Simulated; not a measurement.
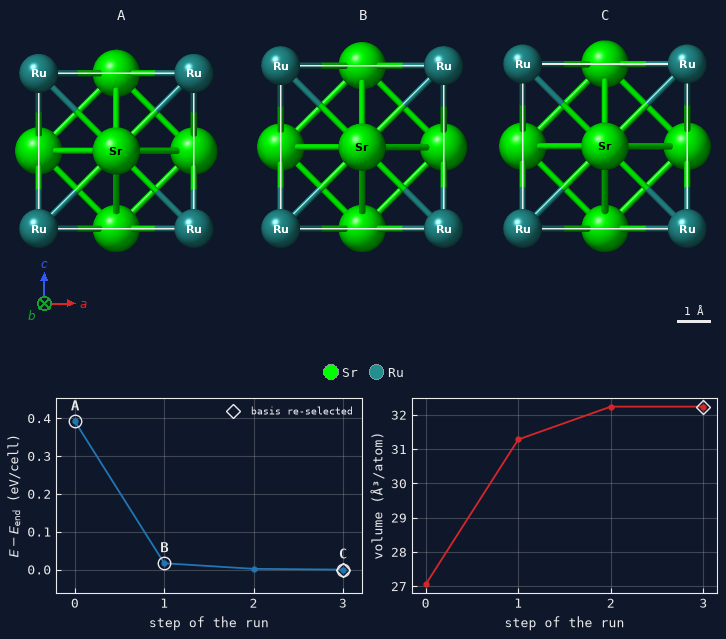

Frames of a relaxation of a crystal of Sr₃Ru (built on the Cu3Au (L1_2)_221 type) (coarse preliminary run), marked on the history of the run. The picture is a ball-and-stick view of the cell of the calculation, seen along the b axis.

Case: Cu3Au (L1_2) type (Pm-3m, No. 221).

Theory: DFT PBE, scalar-relativistic, plane waves, PAW. Settings: plane-wave cutoff 420 eV; k-point mesh 4 × 4 × 4; occupations gaussian; smearing width 0.1 eV; no spin polarisation; cell and atoms relaxed; force threshold 0.04 eV/Å; at most 70 steps.

Describe the path.

Answer. The atoms keep their places relative to the cell (all moves are under 0.005 Å). Cell: a = b = c 4.765 → 5.052 Å (+6.0 %). Volume +19.2 %. Near-neighbour distances that change, for instance: Sr–Sr 3.370 → 3.573 Å, Ru–Sr 3.370 → 3.573 Å. The space group stays Pm-3m (No. 221). Over 2 accepted moves (3 points after the start) the energy falls by 0.392 eV per cell of the calculation. All forces vanish by symmetry, so only the cell relaxes. Pressure: 6.64 GPa at the start and 0.24 GPa at the end. At 1 point the geometry stayed and the basis and grid were re-selected for the new cell (energy shift of 2.1 meV per cell of the calculation at most each time). The run took 8.1 s on 1 thread of Intel(R) Xeon(R) Platinum 8375C CPU @ 2.90GHz (Ice Lake), with other jobs on the host, peak memory 0.42 GiB. Energy changes below include the shifts from bases selected anew. From step 0 to 1: volume +15.6 %, energy −0.375 eV per cell of the calculation. From step 1 to 3: volume +3.1 %, energy −16.8 meV per cell of the calculation.
